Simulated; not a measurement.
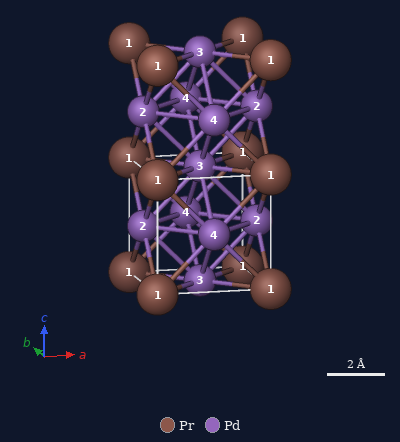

Figure 1. The structure (ball-and-stick view of the cell of the calculation, repeated 1 × 1 × 2, seen slightly off an axis; atoms are numbered from 1 in the order of the input). Near neighbours in the crystal (not all of them lie inside the picture): Pr has 12 Pd at 2.93 Å; Pd has 8 Pd at 2.93 Å and 4 Pr at 2.93 Å.

# Single-point calculation of PrPd$_{3}$ (part 1 of 3)

System: PrPd$_{3}$ (Pm-3m, 4 atoms in the cell).
Method: DFT PBE+U by linear response, scalar-relativistic, plane waves, PAW.

The run did not end well. It belongs to a series of runs on one base structure; here: U by linear-response. Figures and captions count atoms from 1; the log counts them from 0 in places.

## The program's output
```
Warning: output.stress: scf.convergence.dr2_threshold = 1e-7 eV (the SCF's general default) is looser than the 4e-10 eV advised for a printed stress (1e-10 eV for each atom of the cell: 4). What an SCF threshold leaves in a stress goes as its square root, and in the free energy as the threshold itself, and one threshold admits the most on a small cell: of the crystals measured, under no hybrid functional and no lock of the moments, on runs that ended without the residual-converged pass, on stresses that held no estimate of that error, the worst erred by over 100 MPa in a component at 1e-7 eV an atom and by under 5 at 1e-10. Set scf.convergence.dr2_threshold to 4e-10 eV or tighter. The threshold is an SCF's pass mark: one that does not reach it within its budget of iterations ends unconverged, or closes short of it on a stop that the run arms, and scf.convergence.dr2_threshold's page says what that costs each kind of run
Pr: projections on atomic orbitals take those of the free atom [Kr 4d10] 4f3 5s2 5p6 5d0 6s2, of charge +0.00 (hamiltonian.pseudopotentials.projection_atoms); the dataset's partial waves leave at most 1.4e-3 of an orbital's norm unspanned inside its sphere
Pd: projections on atomic orbitals take those of the free atom [Ar 3d10] 4s2 4p6 4d10, of charge +0.00 (hamiltonian.pseudopotentials.projection_atoms); the dataset's partial waves leave at most 1.0e-5 of an orbital's norm unspanned inside its sphere
Engine: dft, aarch64-unknown-linux-gnu
Pseudopotentials: kind: paw
Pseudopotential: Pr, paw, valence charge 13, recommended cutoff 420 eV (normal), Pr.paw
Pseudopotential: Pd, paw, valence charge 18, recommended cutoff 420 eV (normal), Pd.paw
Functional definition: PBE
  parameter kappa = 0.804
  parameter beta = 0.06672455060314922
  exchange = pbe_x(kappa = kappa, mu = beta*pi^2/3)
  correlation = pbe_c(beta = beta)
davidson cushion auto → off  (block headroom 7 ≥ Hubbard manifold empty extent 6; pin scf.eigensolver.cushion to override)
LR-U cycle 1: input U_eff = [0.000] eV
Crystal: 4 atoms, lattice volume = 70.870 Å³
Basis set: ecut = 420 eV, 1357 PW (Γ), exchange–correlation on 60×60×60 points (8 copies of the dense FFT grid, shifted against one another)
Bands: 42, of which v1, the nominal top of the filled ones, is band 34 counted from 1 (33 counted from 0)
Symmetry: 48 space group operations
Space group: Pm-3m (ITA 221), of the structure as read, at distance tolerance 4.1e-5 Å
Magnetic group: BNS 221.92 (UNI 1594), of the structure as read, at distance tolerance 4.1e-5 Å
k-points: 20 of 216
Non-local potential: Pr, projectors of the file, l = 0: 3, l = 1: 2, l = 2: 2, l = 3: 3
Non-local potential: Pd, projectors of the file, l = 0: 2, l = 1: 2, l = 2: 2, l = 3: 1
PAW form: soft (Blöchl's): semilocal exchange-correlation on the pseudo side does not see the compensation charge
PAW one-centre angular grid: Pr, 590 points (default); XC on 64 Gauss nodes
PAW one-centre angular grid: Pd, 590 points (default); XC on 64 Gauss nodes
Initial density: superposition of atomic densities (chi_scale 0.1, normalization cell, long waves kept (reshape's long-wave potential 0.00 eV rms))
Starting moments: Σ|m| = 2 μB on 1 of 4 sites
Initial wavefunctions: pseudopotential atomic-orbital guess
Functional: x = pbe(κ = 0.804, μ = 0.2195149727645171), c = pbe(β = 0.06672455060314922)
SCF iter   1: F=—  HF=-27917.207314 eV  |F-HF|=—  |Δ(HF+E_count)|=         —  Δρ=6.52e-1 (↑6.06e-1 ↓6.52e-1)  dr2=1.76e3  dr2_m=6.87e-1  M=0.930 μB ∫|m|=0.930 μB  β_m=0.30  ethr=1.00e-1  ⟨swp⟩=4.0  Hψ=4207  notcnv=0
preconditioner: auto → Kerker (q_TF=auto, 2.703 Å⁻¹)  [metal: Δε(μ)=0.025 eV  Ē_g=6.501 eV  σ=0.050 eV  W_gap=0.26  n_scr=26 (ndim 8)  ℏωp=28.2 eV  f_vac=0.000  D(μ)=12.16/eV (n_scr^D=202)]
spin=Collinear: Kerker preconditioning applied to the charge; magnetization (m = ρ↑ − ρ↓) channel mixes plain (no charge-response kernel on spin).
SCF iter   2: F=—  HF=-27936.293745 eV  |F-HF|=—  |Δ(HF+E_count)|=    1.91e1  Δρ=2.47e-1 (↑2.47e-1 ↓2.22e-1)  dr2=1.82e2  dr2_m=2.91e-1  M=0.211 μB ∫|m|=0.232 μB  β_m=0.30  ethr=1.00e-1  ⟨swp⟩=5.2  Hψ=5601  notcnv=0  defer=1
SCF iter   3: F=—  HF=-27896.997071 eV  |F-HF|=—  |Δ(HF+E_count)|=    3.93e1  Δρ=1.96e-1 (↑1.96e-1 ↓1.78e-1)  dr2=1.12e2  dr2_m=1.49e-1  M=0.250 μB ∫|m|=0.258 μB  β_m=0.30  ethr=1.00e-1  ⟨swp⟩=3.7  Hψ=3649  notcnv=0  defer=2
SCF iter   4: F=—  HF=-28022.574149 eV  |F-HF|=—  |Δ(HF+E_count)|=    1.26e2  Δρ=7.34e-1 (↑7.23e-1 ↓7.34e-1)  dr2=2.02e3  dr2_m=6.04e-2  M=0.337 μB ∫|m|=0.343 μB  β_m=0.30  ethr=1.00e-1  ⟨swp⟩=5.0  Hψ=5321  notcnv=0
SCF iter   5: F=—  HF=-27885.229966 eV  |F-HF|=—  |Δ(HF+E_count)|=    1.37e2  Δρ=1.60e-1 (↑1.60e-1 ↓1.56e-1)  dr2=8.53e1  dr2_m=2.34e-2  M=0.139 μB ∫|m|=0.143 μB  β_m=0.30  ethr=1.00e-1  ⟨swp⟩=5.2  Hψ=5263  notcnv=0
SCF iter   6: F=—  HF=-27865.946200 eV  |F-HF|=—  |Δ(HF+E_count)|=    1.93e1  Δρ=1.15e-1 (↑1.15e-1 ↓1.12e-1)  dr2=5.00e1  dr2_m=1.22e-2  M=0.110 μB ∫|m|=0.113 μB  β_m=0.30  ethr=1.00e-1  ⟨swp⟩=4.8  Hψ=3880  notcnv=0  defer=81
Mixer restart at iter 6: flushing history
spin-set hold released at iteration 6 (site moments contracting): the magnetisation degrees of freedom join the quasi-Newton model from the next iteration; the mixer history was flushed
iter 7 solved again at ethr=2.76e-4 eV; its pass at ethr=7.46e-2 eV (dr2=1.85e-1 eV) is discarded
SCF iter   7: F=—  HF=-27855.000976 eV  |F-HF|=—  |Δ(HF+E_count)|=    1.09e1  Δρ=3.67e-2 (↑3.56e-2 ↓3.67e-2)  dr2=1.73e-1  dr2_m=7.61e-1  M=0.794 μB ∫|m|=0.808 μB  β_m=0.29  ethr=2.76e-4  ⟨swp⟩=5.2  Hψ=8507  notcnv=0
SCF iter   8: F=—  HF=-27855.320213 eV  |F-HF|=—  |Δ(HF+E_count)|=   3.19e-1  Δρ=6.07e-2 (↑6.07e-2 ↓3.90e-2)  dr2=4.32e-1  dr2_m=1.56e0  M=1.307 μB ∫|m|=1.345 μB  β_m=0.60  ethr=2.58e-4  ⟨swp⟩=4.9  Hψ=3941  notcnv=0
SCF iter   9: F=—  HF=-27855.914660 eV  |F-HF|=—  |Δ(HF+E_count)|=   5.94e-1  Δρ=1.05e-1 (↑1.05e-1 ↓1.75e-2)  dr2=7.14e0  dr2_m=2.29e0  M=1.663 μB ∫|m|=1.878 μB  β_m=0.42  ethr=2.58e-4  ⟨swp⟩=5.4  Hψ=4141  notcnv=0  recentre
SCF iter  10: F=—  HF=-27858.507308 eV  |F-HF|=—  |Δ(HF+E_count)|=    2.59e0  Δρ=1.11e-1 (↑1.11e-1 ↓7.43e-2)  dr2=3.06e1  dr2_m=2.23e-1  M=0.203 μB ∫|m|=0.206 μB  β_m=0.22  ethr=2.58e-4  ⟨swp⟩=6.8  Hψ=5781  notcnv=0
SCF iter  11: F=—  HF=-27856.331007 eV  |F-HF|=—  |Δ(HF+E_count)|=    2.18e0  Δρ=4.44e-2 (↑2.59e-2 ↓4.44e-2)  dr2=4.32e0  dr2_m=6.97e-2  M=1.094 μB ∫|m|=1.133 μB  β_m=0.43  ethr=2.58e-4  ⟨swp⟩=6.2  Hψ=5297  notcnv=0
SCF iter  12: F=—  HF=-27856.306092 eV  |F-HF|=—  |Δ(HF+E_count)|=   2.49e-2  Δρ=3.50e-2 (↑3.50e-2 ↓1.39e-2)  dr2=2.07e0  dr2_m=7.32e-2  M=1.500 μB ∫|m|=1.623 μB  β_m=0.47  ethr=2.58e-4  ⟨swp⟩=4.9  Hψ=4118  notcnv=0
SCF iter  13: F=—  HF=-27856.148095 eV  |F-HF|=—  |Δ(HF+E_count)|=   1.58e-1  Δρ=1.65e-2 (↑1.65e-2 ↓7.48e-3)  dr2=4.97e-1  dr2_m=1.53e-2  M=1.500 μB ∫|m|=1.774 μB  β_m=0.46  ethr=2.58e-4  ⟨swp⟩=5.1  Hψ=4271  notcnv=0
SCF iter  14: F=—  HF=-27856.101094 eV  |F-HF|=—  |Δ(HF+E_count)|=   4.70e-2  Δρ=5.36e-3 (↑5.36e-3 ↓2.00e-3)  dr2=3.93e-2  dr2_m=2.19e-3  M=1.679 μB ∫|m|=2.049 μB  β_m=0.50  ethr=2.58e-4  ⟨swp⟩=4.7  Hψ=4076  notcnv=0
SCF iter  15: F=—  HF=-27856.101847 eV  |F-HF|=—  |Δ(HF+E_count)|=   7.53e-4  Δρ=5.98e-3 (↑5.98e-3 ↓1.51e-3)  dr2=2.03e-2  dr2_m=8.37e-3  M=1.552 μB ∫|m|=1.947 μB  β_m=0.63  ethr=5.87e-5  ⟨swp⟩=3.2  Hψ=3511  notcnv=0
SCF iter  16: F=—  HF=-27856.102181 eV  |F-HF|=—  |Δ(HF+E_count)|=   3.34e-4  Δρ=3.76e-3 (↑3.76e-3 ↓9.90e-4)  dr2=1.61e-2  dr2_m=2.09e-3  M=1.550 μB ∫|m|=1.942 μB  β_m=0.49  ethr=3.03e-5  ⟨swp⟩=2.2  Hψ=3258  notcnv=0
SCF iter  17: F=—  HF=-27856.101213 eV  |F-HF|=—  |Δ(HF+E_count)|=   9.67e-4  Δρ=1.22e-3 (↑1.22e-3 ↓6.15e-4)  dr2=2.65e-3  dr2_m=1.81e-4  M=1.562 μB ∫|m|=1.964 μB  β_m=0.73  ethr=2.41e-5  ⟨swp⟩=2.2  Hψ=3261  notcnv=0
SCF iter  18: F=—  HF=-27856.101120 eV  |F-HF|=—  |Δ(HF+E_count)|=   9.35e-5  Δρ=2.11e-4 (↑1.97e-4 ↓2.11e-4)  dr2=1.28e-4  dr2_m=5.98e-6  M=1.571 μB ∫|m|=1.980 μB  β_m=0.76  ethr=3.95e-6  ⟨swp⟩=2.3  Hψ=3110  notcnv=0
SCF iter  19: F=—  HF=-27856.101172 eV  |F-HF|=—  |Δ(HF+E_count)|=   5.22e-5  Δρ=7.03e-4 (↑7.03e-4 ↓9.99e-5)  dr2=3.88e-4  dr2_m=8.53e-5  M=1.569 μB ∫|m|=1.979 μB  β_m=0.76  ethr=1.90e-7  ⟨swp⟩=3.9  Hψ=3580  notcnv=0
SCF iter  20: F=—  HF=-27856.101147 eV  |F-HF|=—  |Δ(HF+E_count)|=   2.49e-5  Δρ=1.04e-4 (↑1.04e-4 ↓2.74e-5)  dr2=6.36e-6  dr2_m=2.39e-6  M=1.574 μB ∫|m|=1.984 μB  β_m=0.88  ethr=1.90e-7  ⟨swp⟩=3.0  Hψ=3134  notcnv=0
SCF iter  21: F=—  HF=-27856.101148 eV  |F-HF|=—  |Δ(HF+E_count)|=   5.73e-7  Δρ=1.43e-5 (↑1.43e-5 ↓5.18e-6)  dr2=2.08e-7  dr2_m=3.75e-8  M=1.574 μB ∫|m|=1.984 μB  β_m=0.94  ethr=9.49e-9  ⟨swp⟩=4.5  Hψ=3600  notcnv=0
SCF iter  22: F=—  HF=-27856.101148 eV  |F-HF|=—  |Δ(HF+E_count)|=   1.93e-8  Δρ=1.29e-5 (↑1.29e-5 ↓3.63e-6)  dr2=7.96e-8  dr2_m=3.64e-8  M=1.574 μB ∫|m|=1.984 μB  β_m=0.97  ethr=3.10e-10  ⟨swp⟩=4.0  Hψ=3865  notcnv=0
SCF iter  23: F=—  HF=-27856.101148 eV  |F-HF|=—  |Δ(HF+E_count)|=  4.84e-10  Δρ=3.93e-6 (↑3.93e-6 ↓1.20e-6)  dr2=5.93e-9  dr2_m=3.31e-9  M=1.574 μB ∫|m|=1.984 μB  β_m=0.93  ethr=1.19e-10  ⟨swp⟩=2.5  Hψ=3113  notcnv=0
SCF iter  24: F=—  HF=-27856.101148 eV  |F-HF|=—  |Δ(HF+E_count)|=   1.31e-9  Δρ=1.28e-6 (↑1.28e-6 ↓4.76e-7)  dr2=6.05e-10  dr2_m=4.15e-10  M=1.574 μB ∫|m|=1.984 μB  β_m=0.95  ethr=8.86e-12  ⟨swp⟩=4.3  Hψ=3819  notcnv=0
SCF iter  25: F=—  HF=-27856.101148 eV  |F-HF|=—  |Δ(HF+E_count)|=  2.00e-10  Δρ=2.62e-7 (↑2.62e-7 ↓7.33e-8)  dr2=4.15e-11  dr2_m=1.56e-11  M=1.574 μB ∫|m|=1.984 μB  β_m=0.97  ethr=1.37e-12 (applied; sched 1.00e-12)  ⟨swp⟩=3.5  Hψ=3543  notcnv=0
SCF iter  26: F=—  HF=-27856.101148 eV  |F-HF|=—  |Δ(HF+E_count)|=  1.82e-11  Δρ=1.01e-7 (↑1.01e-7 ↓3.71e-8)  dr2=1.41e-11  dr2_m=1.11e-12  M=1.574 μB ∫|m|=1.984 μB  β_m=0.90  ethr=1.14e-12 (applied; sched 1.00e-12)  ⟨swp⟩=2.0  Hψ=3039  notcnv=0
SCF iter  27: F=-27856.101148 eV  HF=-27856.101148 eV  |F-HF|=3.64e-12  |Δ(HF+E_count)|=  7.28e-12  Δρ=2.26e-8 (↑2.26e-8 ↓9.02e-9)  dr2=5.63e-13  dr2_m=1.23e-13  M=1.574 μB ∫|m|=1.984 μB  ethr=1.14e-12 (applied; sched 1.00e-12)  ⟨swp⟩=2.0  Hψ=3039  notcnv=0
SCF 1 converged in 27 iterations: F = -27856.101148 eV  dr2 = 5.63e-13
  greatest PAW one-centre occupation: 0.999 electrons in one spin orbital (limit 2), on the Pd atom at site 2 (counted from 0), in its partial waves of l = 0
LR-U reference ψ shed before the perturbed-orbit SCFs — 0.03 GiB of wavefunction and exchange-operator storage released
NSCF: frozen V_eff on 20 k-points
NSCF: frozen V_eff on 80 k-points
DFPT response loops at q = (0, 0, -0.5) (fractional): preconditioner auto → Kerker (q_TF=auto, 2.703 Å⁻¹) (partly filled bands, converged f_vac=0.000); β = 1.00, the filter's whole step (`scf.mixing.beta` (0.30) is not read by the response loops under this deck's `scf.mixing.preconditioner`; to damp them name `kerker` or `kerker_dos`, under which they read `scf.mixing.beta`, and type it under 1.00, their step now; both keys bind the ground state too); Broyden in place of MSR1
NSCF: frozen V_eff on 80 k-points
DFPT response loops at q = (0, -0.5, -0.5) (fractional): mixed as the last ones told, above
NSCF: frozen V_eff on 20 k-points
DFPT response loops at q = (0, 0, 0) (fractional): mixed as the last ones told, above
NSCF: frozen V_eff on 40 k-points
DFPT response loops at q = (-0.5, -0.5, -0.5) (fractional): mixed as the last ones told, above
LR-U cycle 1: largest |computed − input| of the U and V asked for = 3.7313 eV
LR-U result after 1 cycle(s), on the 2×2×2 q mesh at shift [0, 0, 0]:
  orbit [0]: n₀ = 2.6728, χ₀ = -9.5915 eV⁻¹, χ = -0.2601 eV⁻¹, U = 3.731 eV (written back: yes)
  q = [0.0000, 0.0000, 0.0000], weight 0.1250: sites [0] shifted on 20 pairs of k-points with 42 bands, 6 passes, the loops' stops and last bands leave some 1.8e-4 eV⁻¹ in χ
  q = [0.0000, 0.0000, -0.5000], weight 0.3750: sites [0] shifted on 40 pairs of k-points with 42 bands, 13 passes, the loops' stops and last bands leave some 1.7e-4 eV⁻¹ in χ
  q = [0.0000, -0.5000, -0.5000], weight 0.3750: sites [0] shifted on 40 pairs of k-points with 42 bands, 13 passes, the loops' stops and last bands leave some 1.8e-4 eV⁻¹ in χ
  q = [-0.5000, -0.5000, -0.5000], weight 0.1250: sites [0] shifted on 20 pairs of k-points with 42 bands, 9 passes, the loops' stops and last bands leave some 1.8e-4 eV⁻¹ in χ
```

Run time: the run behind this (4 atoms in its input) was stopped at its time limit after 2.2 min of wall time on 4 threads of Arm Neoverse V1. Launch command: `dft run input.yaml --threads 4 --pin off --max-ram 6144MiB --backend cpu --events-out ev --progress --plain --runs-dir out`. The host was shared with other jobs. The program was a development build.
